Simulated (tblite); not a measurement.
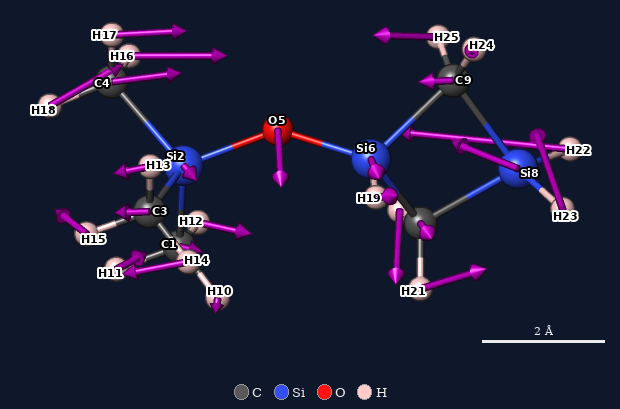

This is a relaxation of C5H16OSi3. The starting structure is drawn; purple arrows show the displacements, at their true length. The two geometries are superimposed by the best rigid fit.

The picture is a ball-and-stick view, seen at a tilt.

These are results of GFN2-xTB geometry optimisation, gas phase in tblite, not measurements. 

> Atoms of which element are displaced furthest, and by how much?

Hydrogen: up to 3.01 Å, against 1.49 Å for silicon.

> Describe the change and its energy.

An H atom moves most after the best rigid fit: 3.01 Å. By element the largest moves are H 3.01 Å, Si 1.49 Å, O 1.33 Å, C 1.19 Å. Some distances before and after: H–Si 1.492 → 1.459 Å, O–Si 1.669 → 1.637 Å, C–Si 1.877 → 1.904 Å, C–Si 1.896 → 1.916 Å. Bond angles that change, for instance: O–Si–H 111.1° → 102.6°, C–Si–H 112.5° → 120.9°, C–Si–H 112.9° → 120.6°. Among other motions, torsion angles change about O–Si by about 125°, O–Si by about 120°. The energy falls by 0.364 eV in 232 geometry steps. The run took 5.5 s on 1 thread of Arm Neoverse N1, with other jobs on the host.
